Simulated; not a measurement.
## Run report: C3H4F4, geometry relaxation

C3H4F4, computed with RKS PBE0-D4/def2-SVP.

The input holds or restrains some coordinates. It belongs to a series of runs on one base structure; here: pulled along the bonds that form and break, towards end B. Figures and captions count atoms from 1; the log counts them from 0 in places.

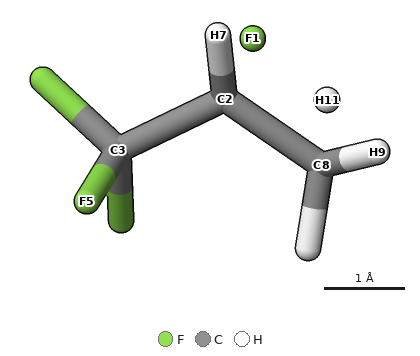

**Figure 1.** The input geometry (stick view, seen at a tilt; atoms are numbered from 1 in the order of the input). Bond lengths as drawn: C–C 1.49 to 1.52 Å, C–F 1.33 to 1.34 Å and C–H 1.08 to 1.09 Å.

**Input file**
```yaml
crystal:
  periodic: [false, false, false]
  atoms:
    - { symbol: F, position_ang: [-0.9382, -0.6714, -1.2556] }
    - { symbol: C, position_ang: [0.2826, -0.1249, -0.4244] }
    - { symbol: C, position_ang: [-0.1269, 1.268, 0.0119] }
    - { symbol: F, position_ang: [-0.3833, 2.0802, -1.0189] }
    - { symbol: F, position_ang: [0.8736, 1.8265, 0.7063] }
    - { symbol: F, position_ang: [-1.2033, 1.2718, 0.7983] }
    - { symbol: H, position_ang: [1.088, -0.0856, -1.1552] }
    - { symbol: C, position_ang: [0.22, -1.2333, 0.5636] }
    - { symbol: H, position_ang: [1.0722, -1.8927, 0.5661] }
    - { symbol: H, position_ang: [-0.092, -0.9488, 1.5562] }
    - { symbol: H, position_ang: [-0.7927, -1.4897, -0.3484] }
basis:
  gaussian: { orbitals: def2-SVP }
hamiltonian:
  xc: pbe0
  dispersion: d4
relax:
  f_tol: 0.15
  max_steps: 25
  restrain:
    - { distance: [0, 10], at: 0.88, k: 30.0 }
    - { distance: [0, 1], at: 2.63, k: 30.0 }
    - { distance: [7, 10], at: 2.37, k: 30.0 }
```

Machine: 2 threads of Arm Neoverse V2, 24 GiB of memory available, shared host.

Launched with:
```bash
dft run input.yaml --threads 2 --pin off --max-ram 3072MiB --backend cpu --events-out ev --progress --plain --runs-dir out
```

**Output**
```
The last accepted step is kept in [file] (removed where the run ends without a failure and the disk answers)
Engine: dft, aarch64-unknown-linux-gnu
Functional definition: PBE0
  parameter a = 0.25
  parameter kappa = 0.804
  parameter beta = 0.06672455060314922
  exchange = (1 - a)*pbe_x(kappa = kappa, mu = beta*pi^2/3) + a*exact_x
  correlation = pbe_c(beta = beta)
1286 factors; integrals over basis functions are off by at most 3.0e-4 eV
mean field evaluation 1: about -14011.4857 eV, gradient 5.1e1 eV
mean field evaluation 2: about -14009.3501 eV, gradient 6.0e1 eV
mean field evaluation 4: about -14016.5110 eV, gradient 2.1e0 eV
mean field evaluation 8: about -14016.5745 eV, gradient 1.9e-1 eV
mean field evaluation 16: about -14016.5746 eV, gradient 2.5e-5 eV
mean field -14016.57458254 eV, -515.0996151327 hartree, gradient 2.4e-5 eV, S^2 0.000000; 0 other end points of the search recorded, 0 dependent functions left out
the calculation of the forces begins
reference -14016.57460112 eV, -515.0996158158 hartree; 29, 29 occupied and 89, 89 virtual orbitals, 1286 factors
relax step   1: F+E_penalty+E_count = -14016.73811176 eV  Δ(F+E_penalty+E_count) = +0.000e0 eV  max|allowed force component| = 3.318e0 eV/Å  E_restraint = 33.04592732 eV  max|allowed force component, restraints' pulls added| = 2.383e1 eV/Å  Δτ_max = 0.0000 Å  (28 SCF iters, accepted)
  distance F 0 - H 10 = 1.2304 Å
  distance F 0 - C 1 = 1.5748 Å
  distance C 7 - H 10 = 1.3867 Å
these checks for a lower state are left out or cut short: starts, cluster_reference, orbital_swaps, neighbouring_geometries, increment
1286 factors; integrals over basis functions are off by at most 3.9e-4 eV
mean field -14016.20515661 eV, -515.0860389802 hartree, gradient 2.2e-5 eV, S^2 0.000000; 0 other end points of the search recorded, 0 dependent functions left out
[... from here on the field's lines of each further geometry are left out, up to the last ...]
relax step   2: F+E_penalty+E_count = -14016.37518289 eV  Δ(F+E_penalty+E_count) = +3.629e-1 eV  max|allowed force component| = 3.550e0 eV/Å  E_restraint = 15.99468650 eV  max|allowed force component, restraints' pulls added| = 1.972e1 eV/Å  Δτ_max = 0.1949 Å  (35 SCF iters, accepted)
relax step   3: F+E_penalty+E_count = -14017.62370620 eV  Δ(F+E_penalty+E_count) = -1.249e0 eV  max|allowed force component| = 3.897e0 eV/Å  E_restraint = 4.50037447 eV  max|allowed force component, restraints' pulls added| = 1.073e1 eV/Å  Δτ_max = 0.1949 Å  (35 SCF iters, accepted)
relax step   4: F+E_penalty+E_count = -14018.01728328 eV  Δ(F+E_penalty+E_count) = -3.936e-1 eV  max|allowed force component| = 2.686e0 eV/Å  E_restraint = 0.21647767 eV  max|allowed force component, restraints' pulls added| = 4.206e0 eV/Å  Δτ_max = 0.1974 Å  (30 SCF iters, accepted)
relax step   5: F+E_penalty+E_count = -14018.39242133 eV  Δ(F+E_penalty+E_count) = -3.751e-1 eV  max|allowed force component| = 1.096e0 eV/Å  E_restraint = 0.03297453 eV  max|allowed force component, restraints' pulls added| = 1.275e0 eV/Å  Δτ_max = 0.1945 Å  (29 SCF iters, accepted)
relax step   6: F+E_penalty+E_count = -14018.47352717 eV  Δ(F+E_penalty+E_count) = -8.111e-2 eV  max|allowed force component| = 1.041e0 eV/Å  E_restraint = 0.04217189 eV  max|allowed force component, restraints' pulls added| = 1.356e0 eV/Å  Δτ_max = 0.1940 Å  (29 SCF iters, accepted)
relax step   7: F+E_penalty+E_count = -14018.50297112 eV  Δ(F+E_penalty+E_count) = -2.944e-2 eV  max|allowed force component| = 5.982e-1 eV/Å  E_restraint = 0.02456911 eV  max|allowed force component, restraints' pulls added| = 5.867e-1 eV/Å  Δτ_max = 0.1055 Å  (29 SCF iters, accepted)
relax step   8: F+E_penalty+E_count = -14018.49772072 eV  Δ(F+E_penalty+E_count) = +5.250e-3 eV  max|allowed force component| = 1.002e0 eV/Å  E_restraint = 0.01445619 eV  max|allowed force component, restraints' pulls added| = 1.831e-1 eV/Å  Δτ_max = 0.0561 Å  (30 SCF iters, accepted)
relax step   9: F+E_penalty+E_count = -14018.50271037 eV  Δ(F+E_penalty+E_count) = -4.990e-3 eV  max|allowed force component| = 9.711e-1 eV/Å  E_restraint = 0.01437290 eV  max|allowed force component, restraints' pulls added| = 1.684e-1 eV/Å  Δτ_max = 0.0697 Å  (29 SCF iters, accepted)
the calculation of the forces begins
reference -14018.34245015 eV, -515.1645830691 hartree; 29, 29 occupied and 89, 89 virtual orbitals, 1286 factors
relax step  10: F+E_penalty+E_count = -14018.50796756 eV  Δ(F+E_penalty+E_count) = -5.257e-3 eV  max|allowed force component| = 9.558e-1 eV/Å  E_restraint = 0.01505487 eV  max|allowed force component, restraints' pulls added| = 6.588e-2 eV/Å  Δτ_max = 0.0391 Å  (28 SCF iters, accepted)
  distance F 0 - H 10 = 0.9098 Å
  distance F 0 - C 1 = 2.6407 Å
  distance C 7 - H 10 = 2.3690 Å
1286 factors; integrals over basis functions are off by at most 7.9e-4 eV
mean field evaluation 96: about -14018.3424 eV, gradient 7.7e-4 eV
```

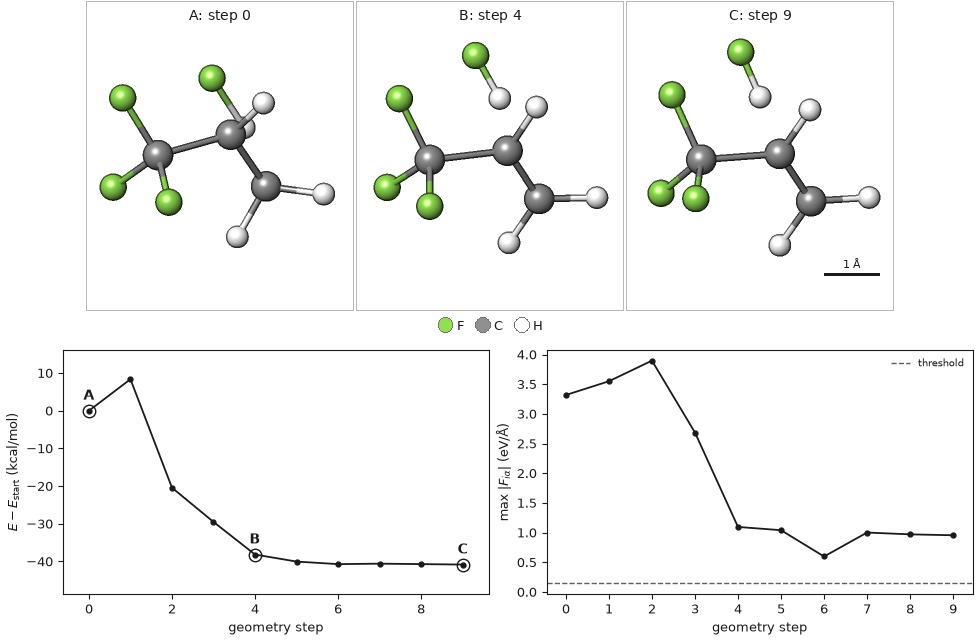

**Figure 2.** Frames of the restrained relaxation (ball-and-stick view, seen at a tilt) above the curves, on which the letters mark them (the first geometry is step 0 here and step 1 in the log).

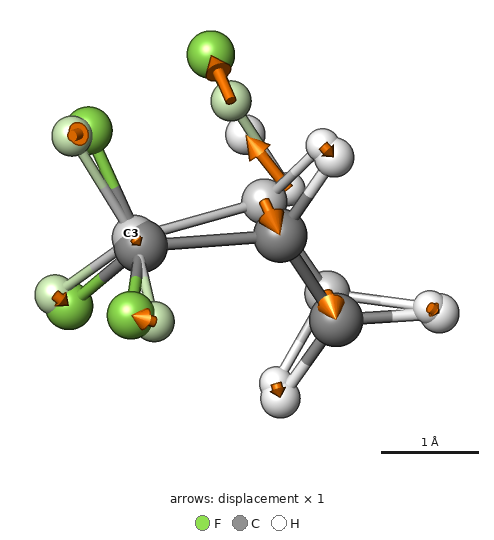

**Figure 3.** Start (faint) and end (solid) with the displacements as orange arrows, at true length (ball-and-stick view, seen at a tilt). The two geometries are laid on each other by the best rigid fit. The atom that moves furthest after the best rigid fit is H11 (0.72 Å). Largest moves by element: H 0.72 Å, F 0.65 Å, C 0.44 Å. Among the contacts that change: F1–H11 1.230 → 0.910 Å, C2–C8 1.486 → 1.333 Å, C8–H10 1.079 → 1.094 Å, C2–C3 1.516 → 1.502 Å. New bonds form: F1–H11 (1.23 → 0.91 Å). Among the angles that change: C2–C8–H9 115.1° → 121.1°, H9–C8–H10 112.8° → 117.7°, C3–C2–C8 118.9° → 122.7°. After 9 geometry steps the energy has fallen by 40.8 kcal/mol. Largest force component: 3.3 eV/Å at the start, 0.96 eV/Å at the end. (Atoms are counted from 1 in the order of the input.)

```
mean field -14018.34243133 eV, -515.1645823776 hartree, gradient 2.1e-5 eV, S^2 0.000000; 1 other end points of the search recorded, 0 dependent functions left out
the calculation of the forces begins
reference -14018.34245015 eV, -515.1645830691 hartree; 29, 29 occupied and 89, 89 virtual orbitals, 1286 factors
Total energy: -14018.50798638 eV, -515.1706664136 hartree
Atom 0 at    -1.439908    -0.816624    -1.634037 Å, force    -0.526085     0.232855    -0.955770 eV/Å
Atom 1 at     0.604141    -0.089629    -0.128552 Å, force     0.265368     0.068412     0.116618 eV/Å
Atom 2 at    -0.072384     1.235706     0.077245 Å, force    -0.014540    -0.035075     0.033241 eV/Å
Atom 3 at    -0.492609     1.761381    -1.067111 Å, force     0.017447    -0.006673     0.018509 eV/Å
Atom 4 at     0.781698     2.107916     0.627102 Å, force     0.022117     0.034537    -0.014604 eV/Å
Atom 5 at    -1.119225     1.134594     0.900395 Å, force    -0.024223     0.007510     0.017564 eV/Å
Atom 6 at     1.183111    -0.165978    -1.053596 Å, force    -0.009349    -0.010717     0.028072 eV/Å
Atom 7 at     0.574910    -1.062492     0.782198 Å, force    -0.036344     0.014558    -0.030003 eV/Å
Atom 8 at     1.126004    -1.994534     0.630422 Å, force    -0.004802     0.025466     0.002032 eV/Å
Atom 9 at     0.001450    -0.954963     1.707794 Å, force    -0.000274    -0.004867    -0.007272 eV/Å
Atom 10 at    -1.147187    -1.155277    -0.841959 Å, force     0.310687    -0.326006     0.791615 eV/Å
Dipole moment:     0.332590    -0.490297     0.283450 e Å
```

**Trajectory as extended XYZ (Å, eV, eV/Å), 10 frames, from step=1 to step=10**
```
11
Properties=species:S:1:pos:R:3:forces:R:3 step=1 energy=-14016.73811
F    -0.9382   -0.6714   -1.2556    0.1643   2.4926  -2.0120
C     0.2826   -0.1249   -0.4244   -1.1488  -0.7978   0.2757
C    -0.1269    1.2680    0.0119   -0.2687   0.7650   0.1318
F    -0.3833    2.0802   -1.0189    0.0596  -0.3814   0.0492
F     0.8736    1.8265    0.7063    0.0154  -0.3689  -0.1596
F    -1.2033    1.2718    0.7983    0.1628  -0.2659  -0.1962
H     1.0880   -0.0856   -1.1552    0.2213  -0.0097  -0.1665
C     0.2200   -1.2333    0.5636   -1.1203   0.3098  -1.7016
H     1.0722   -1.8927    0.5661    0.4718  -0.4396  -0.0775
H    -0.0920   -0.9488    1.5562   -0.2770   0.1708   0.5383
H    -0.7927   -1.4897   -0.3484    1.7196  -1.4748   3.3184
11
Properties=species:S:1:pos:R:3:forces:R:3 step=2 energy=-14016.37518
F    -1.0657   -0.7459   -1.3221   -0.9023  -1.7334   0.6251
C     0.3830   -0.0895   -0.3436    0.1522  -2.7061   3.2721
C    -0.1227    1.2795    0.0189   -0.2447   0.1157   0.0599
F    -0.3821    2.0748   -1.0210    0.0856  -0.3964   0.0802
F     0.8752    1.8329    0.7093    0.1758   0.4172   0.1474
F    -1.2020    1.2678    0.7975    0.1121  -0.1758  -0.1236
H     1.1023   -0.0812   -1.1556    0.1088  -0.1484  -0.2915
C     0.3298   -1.1859    0.6433   -0.1378   3.5498  -3.4542
H     1.0985   -1.9089    0.5768    0.8807  -1.0689  -0.0751
H    -0.0905   -0.9450    1.5868   -0.5926   0.1293   1.1162
H    -0.9259   -1.4985   -0.4904    0.3624   2.0170  -1.3566
11
Properties=species:S:1:pos:R:3:forces:R:3 step=3 energy=-14017.62371
F    -1.2005   -0.8657   -1.3605   -1.2130  -0.7468  -0.6047
C     0.5123   -0.0608   -0.2250   -0.2509  -2.6005   1.4696
C    -0.1224    1.2788    0.0237    0.6664  -0.0865   0.4973
F    -0.3810    2.0678   -1.0215    0.1231  -0.7718   0.1205
F     0.8779    1.8449    0.7142    0.0755   1.3361   0.4437
F    -1.2015    1.2652    0.7968   -0.0287  -0.2004  -0.0872
H     1.1029   -0.0860   -1.1584   -0.0623  -0.1855   0.4809
C     0.4390   -1.1145    0.7011    0.7429   3.8968  -2.7259
H     1.1107   -1.9260    0.5738    0.5461  -1.0997  -0.0151
H    -0.1015   -0.9430    1.6026   -0.5794  -0.1249   0.9326
H    -1.0359   -1.4607   -0.6468   -0.0197   0.5833  -0.5114
11
Properties=species:S:1:pos:R:3:forces:R:3 step=4 energy=-14018.01728
F    -1.3527   -0.9595   -1.4442   -1.2129   1.5394  -2.6858
C     0.6168   -0.0455   -0.1476   -1.3207   0.7823  -1.7433
C    -0.0943    1.2742    0.0408    0.9961   0.4226   1.2463
F    -0.3712    2.0282   -1.0163    0.2266  -0.7907  -0.1022
F     0.8832    1.9155    0.7399   -0.5593   1.0140   0.1383
F    -1.1987    1.2533    0.7977    0.4481  -0.3459  -0.2077
H     1.0969   -0.0984   -1.1287    0.4495  -0.1512   0.2254
C     0.5641   -1.0103    0.7407   -0.2813  -1.4141   0.8826
H     1.1172   -1.9569    0.5567   -0.2574   0.5308   0.3312
H    -0.1283   -0.9402    1.6137    0.7180  -0.0383  -0.3898
H    -1.1329   -1.4603   -0.7529    0.7933  -1.5490   2.3051
11
Properties=species:S:1:pos:R:3:forces:R:3 step=5 energy=-14018.39242
F    -1.4964   -0.9870   -1.5724   -0.2600  -0.0489  -0.2224
C     0.5542   -0.0787   -0.1750    0.5634   1.0960  -0.3403
C    -0.0553    1.2807    0.0867    1.0154  -0.0225   0.1140
F    -0.3527    1.9407   -1.0127    0.2025   0.1685  -0.6500
F     0.8562    2.0344    0.7772   -0.6435  -0.4324  -0.4324
F    -1.1527    1.2180    0.7956   -0.7183  -0.1625   0.9350
H     1.1613   -0.1020   -1.0965   -0.2249  -0.2163   0.2862
C     0.5419   -1.0359    0.7391    0.0905   0.1486  -0.1338
H     1.1378   -1.9202    0.6220    0.2961  -0.7152  -0.1704
H    -0.0109   -0.9292    1.6556   -0.3843   0.0961   0.5737
H    -1.1835   -1.4209   -0.8198    0.0631   0.0884   0.0404
11
Properties=species:S:1:pos:R:3:forces:R:3 step=6 energy=-14018.47353
F    -1.4807   -0.8780   -1.6123   -0.2072  -0.0572  -0.1731
C     0.5919   -0.0937   -0.1523    0.1601   0.4146  -0.0200
C    -0.0622    1.2460    0.0790   -1.0410  -0.3104  -0.4073
F    -0.3937    1.8595   -1.0635    0.1760  -0.3139   0.2301
F     0.7780    2.0320    0.7198    0.3766   0.5827   0.4540
F    -1.1967    1.1571    0.8162    0.7161  -0.0963  -0.2451
H     1.1629   -0.1516   -1.0906   -0.1672  -0.1244   0.1883
C     0.5946   -1.0438    0.7799   -0.0311   0.0104  -0.3255
H     1.1269   -1.9774    0.6254    0.1816  -0.1988  -0.0124
H     0.0531   -0.9228    1.7120   -0.1949   0.0506   0.2743
H    -1.1741   -1.2272   -0.8138    0.0308   0.0427   0.0367
11
Properties=species:S:1:pos:R:3:forces:R:3 step=7 energy=-14018.50297
F    -1.4856   -0.7737   -1.5968   -0.3970   0.0864  -0.5982
C     0.6126   -0.0953   -0.1354    0.2963  -0.1001   0.1043
C    -0.0683    1.2246    0.0683   -0.4435  -0.2195  -0.1702
F    -0.4176    1.7673   -1.0943    0.0183   0.0739   0.0988
F     0.7396    2.0812    0.6879    0.1168   0.1838   0.1127
F    -1.1748    1.0960    0.8178    0.1963   0.0947  -0.0517
H     1.1681   -0.1819   -1.0769    0.0013   0.0058   0.1461
C     0.5925   -1.0623    0.7834    0.1627   0.1398  -0.1753
H     1.1688   -1.9776    0.6444   -0.0307  -0.1051  -0.0456
H     0.0365   -0.9510    1.7134   -0.1025   0.0273   0.1367
H    -1.1720   -1.1272   -0.8119    0.1821  -0.1870   0.4424
11
Properties=species:S:1:pos:R:3:forces:R:3 step=8 energy=-14018.49772
F    -1.4867   -0.8043   -1.5955   -0.6003   0.2671  -1.0017
C     0.6032   -0.1011   -0.1412    0.2405   0.2743   0.2311
C    -0.0828    1.2248    0.0639    0.1740   0.1001   0.1186
F    -0.4329    1.7873   -1.0857   -0.0633  -0.1039  -0.0063
F     0.7444    2.0834    0.6795    0.0356  -0.0407  -0.0061
F    -1.1680    1.1149    0.8342   -0.0123  -0.0574  -0.0613
H     1.1888   -0.1737   -1.0587   -0.0363  -0.0487  -0.1223
C     0.5998   -1.0598    0.7837   -0.1842  -0.0041  -0.0481
H     1.1239   -2.0037    0.6233    0.1167   0.0124   0.0344
H     0.0480   -0.9360    1.7194   -0.0504  -0.0384   0.0106
H    -1.1376   -1.1317   -0.8230    0.3800  -0.3606   0.8512
11
Properties=species:S:1:pos:R:3:forces:R:3 step=9 energy=-14018.50271
F    -1.4601   -0.8151   -1.6193   -0.5595   0.2727  -0.9711
C     0.6089   -0.0893   -0.1489    0.2120  -0.0377   0.3362
C    -0.0685    1.2306    0.0793   -0.0457   0.0361  -0.0253
F    -0.4725    1.7808   -1.0583   -0.0377   0.0240  -0.0021
F     0.7763    2.0925    0.6608    0.0104  -0.0045  -0.0258
F    -1.1264    1.1110    0.8900    0.0541   0.0218  -0.0668
H     1.1784   -0.1840   -1.0752    0.0377   0.0783  -0.0382
C     0.5792   -1.0492    0.7754   -0.0267   0.0030  -0.0488
H     1.1308   -1.9832    0.6524    0.0077  -0.0314  -0.0486
H    -0.0038   -0.9206    1.6900    0.0035  -0.0135   0.0784
H    -1.1424   -1.1732   -0.8463    0.3444  -0.3489   0.8122
11
Properties=species:S:1:pos:R:3:forces:R:3 step=10 energy=-14018.50797
F    -1.4399   -0.8166   -1.6340   -0.5261   0.2329  -0.9558
C     0.6041   -0.0896   -0.1286    0.2654   0.0684   0.1166
C    -0.0724    1.2357    0.0772   -0.0145  -0.0351   0.0332
F    -0.4926    1.7614   -1.0671    0.0174  -0.0067   0.0185
F     0.7817    2.1079    0.6271    0.0221   0.0345  -0.0146
F    -1.1192    1.1346    0.9004   -0.0242   0.0075   0.0176
H     1.1831   -0.1660   -1.0536   -0.0093  -0.0107   0.0281
C     0.5749   -1.0625    0.7822   -0.0363   0.0146  -0.0300
H     1.1260   -1.9945    0.6304   -0.0048   0.0255   0.0020
H     0.0014   -0.9550    1.7078   -0.0003  -0.0049  -0.0073
H    -1.1472   -1.1553   -0.8420    0.3107  -0.3260   0.7916
```

**Results in brief**

```csv
quantity,value
outcome,converged under the restraints of the input
total energy,−14018.5080 eV
mean-field energy,−14018.3425 eV
"largest force (length of the vector) at the end, held atoms and coordinates included",1.116 eV/Å
wall time,31 s (CPU time 61 s)
peak memory,0.29 GiB
```
